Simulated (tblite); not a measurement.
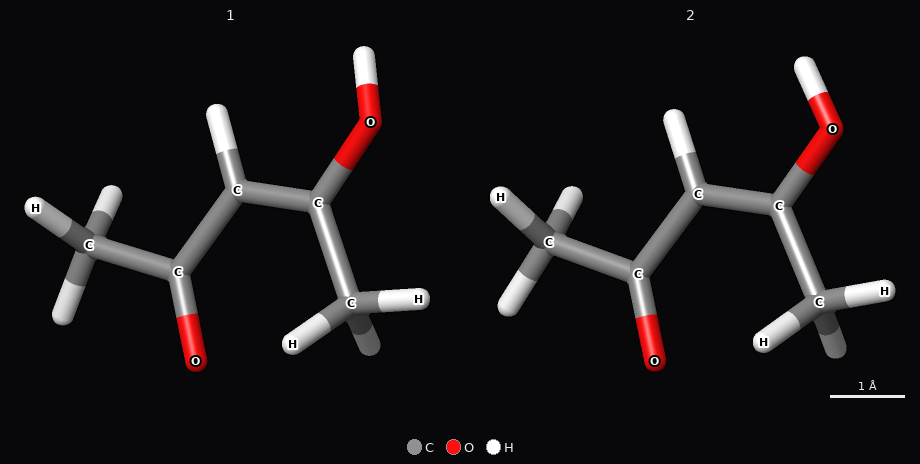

Two geometries of C₅H₈O₂, drawn at one scale. One is the start of a relaxation, the other its converged end. Style: stick. Shown at a tilt.

These are results of GFN2-xTB geometry optimisation, gas phase (tblite), not measurements. 

### Which one is relaxed?

Structure 2 is the relaxed one. The energy falls by 43.4 kJ/mol in 62 geometry steps. The atom that moves furthest after the best rigid fit is an H atom (0.32 Å). Largest moves by element: H 0.32 Å, C 0.12 Å, O 0.11 Å. Among the contacts that change: H–O 1.012 → 0.967 Å, C–O 1.391 → 1.347 Å, C–H 1.124 → 1.086 Å, C–C 1.316 → 1.349 Å. Bond angles that change, for instance: C–O–H 118.7° → 111.1°, C–C–O 119.0° → 113.0°, H–C–H 114.5° → 109.4°. Among other motions, groups turn about C–O by about 20°.

The GFN2-xTB geometry optimisation behind this (15 atoms in its input) took 0.36 s on one thread of Intel Xeon Platinum 8375C, with a peak memory of 0.18 GiB. The host was shared, so the time is rough.
